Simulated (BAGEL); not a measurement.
# CH4GeNO (SMILES [N]=C[O][GeH3]): UHF/3-21G (density fitting with qzvpp-jkfit)

What is the vertical ionisation energy of CH4GeNO at UHF/3-21G (density fitting with qzvpp-jkfit)? 

The results are computed with BAGEL 1.2.2.

37 further runs of the same task are left out: 4 that didn't finish, 33 set aside as unsound or not needed.

### 1 Starting point

CH4GeNO: 8 atoms, total charge 0, spin state doublet. SMILES: `[N]=C[O][GeH3]`. Geometry: a GFN2-xTB relaxation, a rough one for these elements and not checked as a minimum.

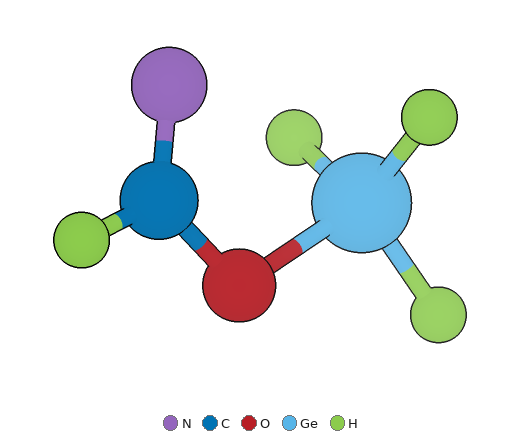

Viewed from a chosen angle; nitrogen purple, carbon blue, oxygen red, germanium blue, hydrogen green.

### 2 A single-point energy at UHF/3-21G (density fitting with qzvpp-jkfit)

hf.json

```json
{ "bagel" : [

{
  "title" : "molecule",
  "basis" : "3-21g",
  "df_basis" : "qzvpp-jkfit",
  "angstrom" : true,
  "geometry" : [
    { "atom" : "N", "xyz" : [       1.104080,      -0.761750,       1.075290 ] },
    { "atom" : "C", "xyz" : [       1.346680,       0.265090,       0.432980 ] },
    { "atom" : "O", "xyz" : [       0.479070,       0.832670,      -0.388540 ] },
    { "atom" : "Ge", "xyz" : [      -1.071010,      -0.151400,      -0.386280 ] },
    { "atom" : "H", "xyz" : [       2.314440,       0.779300,       0.506490 ] },
    { "atom" : "H", "xyz" : [      -1.594160,      -0.108420,       1.010060 ] },
    { "atom" : "H", "xyz" : [      -0.707630,      -1.507670,      -0.889940 ] },
    { "atom" : "H", "xyz" : [      -1.871450,       0.652180,      -1.360070 ] }
  ]
},

{
  "title" : "uhf",
  "nopen" : 1
},

{
  "title" : "print",
  "file" : "orbitals.molden",
  "orbitals" : true
}

]}
```

The run is started by

```
BAGEL_NUM_THREADS=1 BAGEL hf.json > hf.out
```

Standard output:

```text
* using 1 threads per process

  ===============================================================
  ===============================================================

  *** Geometry ***

  { "atom" : "N", "xyz" : [      2.086409,     -1.439499,      2.032004 ] },
  { "atom" : "C", "xyz" : [      2.544856,      0.500947,      0.818214 ] },
  { "atom" : "O", "xyz" : [      0.905311,      1.573518,     -0.734234 ] },
  { "atom" : "Ge", "xyz" : [     -2.023916,     -0.286105,     -0.729963 ] },
  { "atom" : "H", "xyz" : [      4.373658,      1.472664,      0.957127 ] },
  { "atom" : "H", "xyz" : [     -3.012526,     -0.204884,      1.908737 ] },
  { "atom" : "H", "xyz" : [     -1.337227,     -2.849083,     -1.681743 ] },
  { "atom" : "H", "xyz" : [     -3.536528,      1.232442,     -2.570160 ] },

  Number of auxiliary basis functions:      567

  Since a DF basis is specified, we compute 2- and 3-index integrals:
    o Being stored without compression. Storage requirement is 0.015 GB

  Number of basis functions:       57
  Number of electrons      :       57

    * METHOD: MOLECULE                             0.27

  *** Open-shell HF ***

  === Nuclear Repulsion ===
   265.3240764658

      * DIIS with orbital gradients will be used.

  === UHF iteration (3-21g) ===
      0      -2233.69763815          0.04197426           0.13
      1      -2233.81539714          0.02413495           0.12
      2      -2233.84247238          0.01389412           0.12
      3      -2233.85379370          0.00150948           0.12
      4      -2233.85527074          0.00070038           0.12
      5      -2233.85578946          0.00050435           0.12
      6      -2233.85651702          0.00030113           0.13
      7      -2233.85709572          0.00013330           0.13
      8      -2233.85739529          0.00006103           0.12
      9      -2233.85755100          0.00004808           0.12
     10      -2233.85759294          0.00004367           0.13
     11      -2233.85766292          0.00003867           0.13
     12      -2233.85775716          0.00003466           0.13
     13      -2233.85786365          0.00002615           0.12
     14      -2233.85784717          0.00001169           0.13
     15      -2233.85786054          0.00001617           0.13
     16      -2233.85786379          0.00000417           0.13
     17      -2233.85786381          0.00000084           0.13
     18      -2233.85786381          0.00000042           0.13
     19      -2233.85786381          0.00000020           0.13
     20      -2233.85786381          0.00000018           0.13
     21      -2233.85786381          0.00000016           0.13
     22      -2233.85786381          0.00000008           0.13
     23      -2233.85786381          0.00000002           0.13
     24      -2233.85786381          0.00000001           0.12
     25      -2233.85786381          0.00000001           0.12
    * SCF iteration converged.

    * S^2 (UHF) is 0.8664

    * Permanent dipole moment:
           (    0.381118,    -0.111074,     0.253378) a.u.

    * METHOD: UHF                                  3.44

    * METHOD: PRINT                                0.01

  ===============================================================
```

It took 3.9 s on 1 thread of Arm Neoverse V1, shared host; peak memory 0.1 GiB.

### 3 The singlet cation, same level

input.json

```json
{ "bagel": [

{
  "title": "molecule",
  "basis": "3-21g",
  "df_basis": "qzvpp-jkfit",
  "angstrom": true,
  "geometry": [
    { "atom": "N", "xyz": [    1.104080,   -0.761750,    1.075290 ] },
    { "atom": "C", "xyz": [    1.346680,    0.265090,    0.432980 ] },
    { "atom": "O", "xyz": [    0.479070,    0.832670,   -0.388540 ] },
    { "atom": "Ge", "xyz": [   -1.071010,   -0.151400,   -0.386280 ] },
    { "atom": "H", "xyz": [    2.314440,    0.779300,    0.506490 ] },
    { "atom": "H", "xyz": [   -1.594160,   -0.108420,    1.010060 ] },
    { "atom": "H", "xyz": [   -0.707630,   -1.507670,   -0.889940 ] },
    { "atom": "H", "xyz": [   -1.871450,    0.652180,   -1.360070 ] }
  ]
},
{
  "title": "hf",
  "charge": 1
},
{
  "title": "print",
  "file": "orbitals.molden",
  "orbitals": true
}

]}
```

The run is started by

```
BAGEL_NUM_THREADS=1 BAGEL input.json > input.out
```

Standard output:

```text
* using 1 threads per process

  ===============================================================
  ===============================================================

  *** Geometry ***

  { "atom" : "N", "xyz" : [      2.086409,     -1.439499,      2.032004 ] },
  { "atom" : "C", "xyz" : [      2.544856,      0.500947,      0.818214 ] },
  { "atom" : "O", "xyz" : [      0.905311,      1.573518,     -0.734234 ] },
  { "atom" : "Ge", "xyz" : [     -2.023916,     -0.286105,     -0.729963 ] },
  { "atom" : "H", "xyz" : [      4.373658,      1.472664,      0.957127 ] },
  { "atom" : "H", "xyz" : [     -3.012526,     -0.204884,      1.908737 ] },
  { "atom" : "H", "xyz" : [     -1.337227,     -2.849083,     -1.681743 ] },
  { "atom" : "H", "xyz" : [     -3.536528,      1.232442,     -2.570160 ] },

  Number of auxiliary basis functions:      567

  Since a DF basis is specified, we compute 2- and 3-index integrals:
    o Being stored without compression. Storage requirement is 0.015 GB

  Number of basis functions:       57
  Number of electrons      :       57

    * METHOD: MOLECULE                             0.27

  *** RHF ***

  === Nuclear Repulsion ===
   265.3240764658

      * DIIS with orbital gradients will be used.

  === RHF iteration (3-21g) ===
      0      -2233.34950676          0.01866413           0.06
      1      -2233.44230884          0.01236134           0.06
      2      -2233.47384697          0.00260373           0.06
      3      -2233.47766740          0.00131404           0.06
      4      -2233.47841194          0.00056088           0.06
      5      -2233.47879019          0.00027066           0.06
      6      -2233.47889349          0.00013229           0.06
      7      -2233.47891969          0.00004134           0.06
      8      -2233.47892106          0.00002145           0.06
      9      -2233.47892142          0.00000981           0.06
     10      -2233.47892149          0.00000282           0.06
     11      -2233.47892149          0.00000149           0.06
     12      -2233.47892149          0.00000064           0.06
     13      -2233.47892149          0.00000033           0.06
     14      -2233.47892149          0.00000020           0.06
     15      -2233.47892149          0.00000013           0.06
     16      -2233.47892149          0.00000005           0.06
     17      -2233.47892149          0.00000001           0.06
     18      -2233.47892149          0.00000001           0.06
    * SCF iteration converged.

    * Permanent dipole moment:
           (   -1.628175,     0.015835,    -0.774248) a.u.

    * METHOD: HF                                   1.35

    * METHOD: PRINT                                0.01

  ===============================================================
```

Wall time 1.8 s (1 thread of Arm Neoverse V1, shared host); peak memory 0.1 GiB.

### 4 Summary of results

Level: UHF/3-21G (density fitting with qzvpp-jkfit).

```
                                          quantity           value
                     doublet CH4GeNO: total energy  -2233.85786 Eh
                    doublet CH4GeNO: dipole moment          1.20 D
                             doublet CH4GeNO: ⟨S²⟩           0.866
                      singlet cation: total energy  -2233.47892 Eh
                       singlet cation: HOMO energy       -18.39 eV
                       singlet cation: LUMO energy        -8.10 eV
                     singlet cation: HOMO–LUMO gap        10.29 eV
vertical ionisation energy (to the singlet cation)       10.312 eV
```

**Reading.** Removing an electron at fixed nuclei costs 10.31 eV (238 kcal/mol). Only the singlet of the ionised species was computed; a triplet could lie lower. ⟨S²⟩ (doublet CH4GeNO) is 0.87 where a pure doublet has 0.75: the reference is spin-contaminated.
